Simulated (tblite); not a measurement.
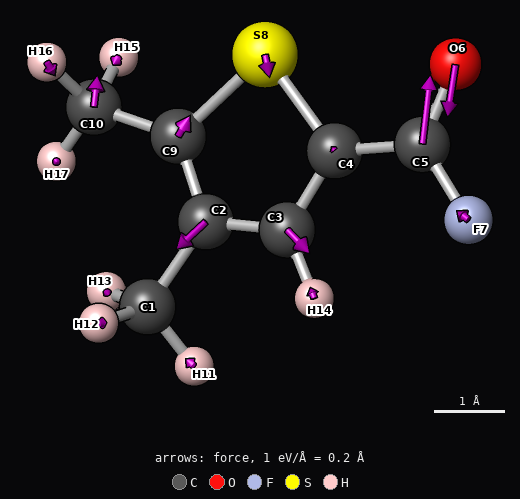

Starting geometry of C$_{7}$H$_{7}$FOS with the computed forces as purple arrows. A ball-and-stick model, seen at a tilt.

These are results of GFN2-xTB geometry optimisation, gas phase (tblite), not measurements. 

> What follows when this structure is relaxed?

It isn't relaxed: the largest force vector, on C5, is 5.18 eV/Å. The final displacements have little in common with the starting forces (cosine between the two patterns 0.19). The atom that moves furthest after the best rigid fit is H16 (0.87 Å). Largest moves by element: H 0.87 Å, C 0.23 Å, F 0.22 Å, O 0.15 Å, S 0.13 Å. Among the contacts that change: C4–S8 1.852 → 1.735 Å, S8–C9 1.814 → 1.722 Å, C5–O6 1.260 → 1.187 Å, C10–H15 1.134 → 1.086 Å. Bond angles that change, for instance: C4–C5–O6 116.0° → 130.3°, C4–C5–F7 123.0° → 110.7°, C5–C4–S8 127.6° → 119.8°. Among other motions, torsion angles change about C9–C10 by about 50°, C1–C2 by about 35°. After 137 geometry steps the energy has fallen by 100.5 kJ/mol.

Run time: the GFN2-xTB geometry optimisation behind this (17 atoms in its input) took 0.94 s of wall time on one thread of Arm Neoverse V2, with a peak memory of 0.18 GiB. The host was shared with other jobs.
